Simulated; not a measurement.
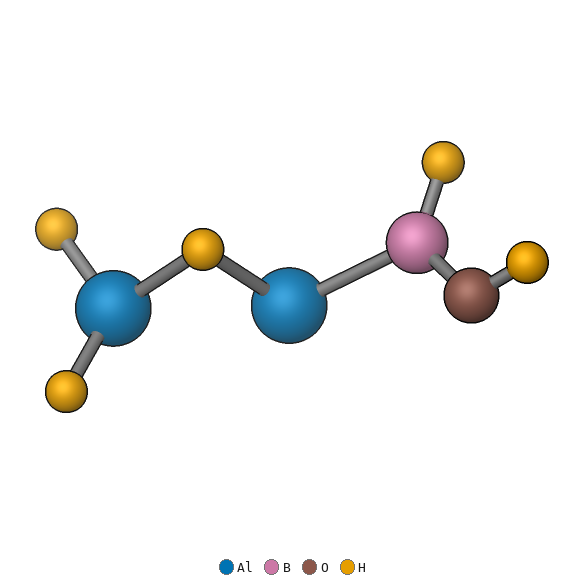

The computed structure is the end point of a PBE0-D4/def2-TZVP optimisation. No frequency run is at hand to confirm it as a minimum. Level of theory: RKS PBE0-D4/def2-TZVP.

What does the calculation give?

The species is Al₂BH₅O.
- dipole moment: 3.67 D
- dispersion correction: −11.9 kJ/mol

Time and hardware: the PBE0-D4/def2-TZVP run behind this (9 atoms in its input) took 28 s of wall time on 2 threads of Arm Neoverse V2. The host was shared, and the program was a development build.
